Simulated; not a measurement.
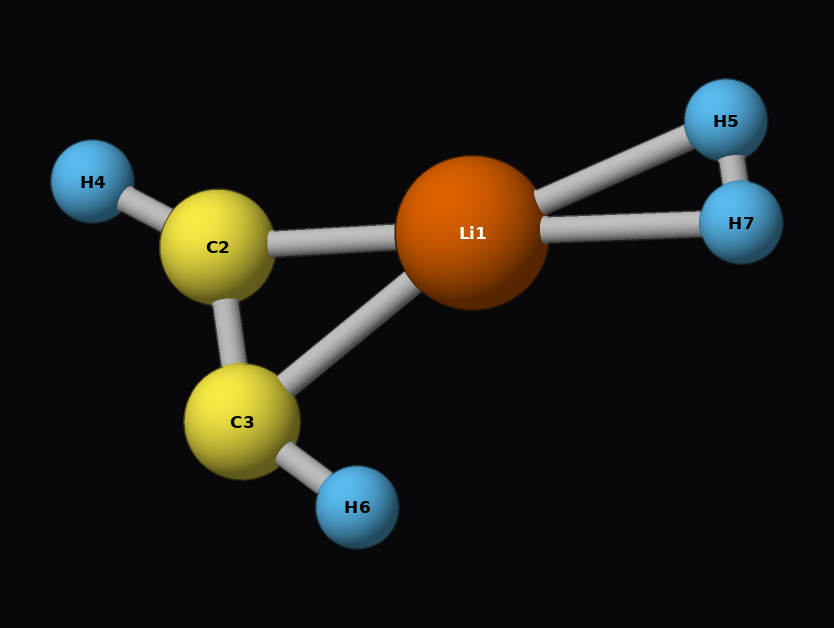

The questions are on Mulliken charges. State: neutral, doublet. The computed structure is the end point of a PBE0-D4/def2-TZVP optimisation. No frequency run is at hand to confirm it as a minimum. Level of theory: UKS PBE0-D4/def2-TZVP.

Give the Mulliken charges atom by atom.

```
atom  value (e)
 Li1       0.62
  C2      −0.58
  C3      −0.29
  H4       0.13
  H5       0.02
  H6       0.09
  H7       0.02
```

Mulliken values depend strongly on the basis set and can even reverse the polarity of a bond.

Time and hardware: the PBE0-D4/def2-TZVP run behind this (7 atoms in its input) took 34 s (wall time) on 2 threads of Arm Neoverse V2. The host was shared, and the program was a development build.
